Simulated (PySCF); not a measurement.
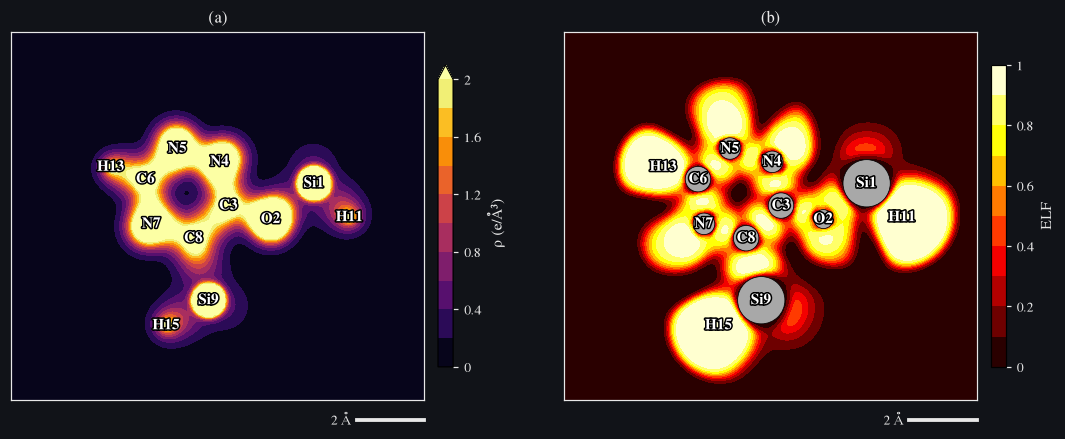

C3H7N3OSi2. (a) electron density; (b) ELF on the plane of atoms O2, Si1 and H11. Grey discs cover the atomic cores in the ELF map.

Geometry: GFN2-xTB.

Method: wB97X-D/def2-SVPD, SCF density, gas phase (PySCF 2.14.0).

Input file:

```
{"job": {"kind": "uv", "xc": "wB97X-D", "basis": "def2-SVPD", "nstates": 8, "ntriplets": 3}, "charge": 0, "multiplicity": 1}
Si    -1.602970     2.256304     0.273160
O     -1.094091     0.678969     0.157319
C      0.169902     0.350788    -0.011740
N      1.074626     1.307911    -0.094559
N      2.331400     0.976474    -0.261817
C      2.643833    -0.293746    -0.341626
N      1.791961    -1.319321    -0.267614
C      0.522006    -1.014972    -0.099472
Si    -0.828979    -2.330001     0.028229
H     -0.979656     2.874299     1.436586
H     -3.021389     1.966182     0.440499
H     -1.279553     2.955026    -0.964254
H      3.688767    -0.531552    -0.480446
H     -1.471527    -2.160933     1.331237
H     -0.175754    -3.627314    -0.099306
H     -1.776175    -2.079169    -1.057603
```

Run with:

```sh
OMP_NUM_THREADS=1 python probes_run.py task.json out
```

### Describe what can be read from this map.

Atoms in the plane: Si, O, C, N and H. N–N (1.31 Å): ρ is about 2.7 e/Å³ halfway; the ELF peaks at about 0.90 between the atoms (localised, covalent bonding). C–N (1.31 Å): ρ is about 2.6 e/Å³ halfway; the ELF peaks at about 0.90 between the atoms; localised, covalent bonding. C–O (1.32 Å): ρ is about 2.6 e/Å³ halfway; the ELF peaks at about 0.90 between the atoms (a polar covalent bond). C–C (1.41 Å): the density is about 2.1 e/Å³ at the midpoint; the ELF peaks at about 0.95 between the atoms (localised, covalent bonding). Si–O (1.66 Å): the density is about 1.1 e/Å³ at the midpoint; the ELF peaks at about 0.90 between the atoms: a polar covalent bond. The ELF also peaks beside N7, O2, N4 and N5, away from the bonds: lone-pair regions.

Run time: the TDDFT wB97X-D/def2-SVPD run behind this (16 atoms in its input) took 2.2 min (wall time) on one thread of Arm Neoverse N1, with a peak memory of 1.1 GiB. The host was shared, so the time is rough.
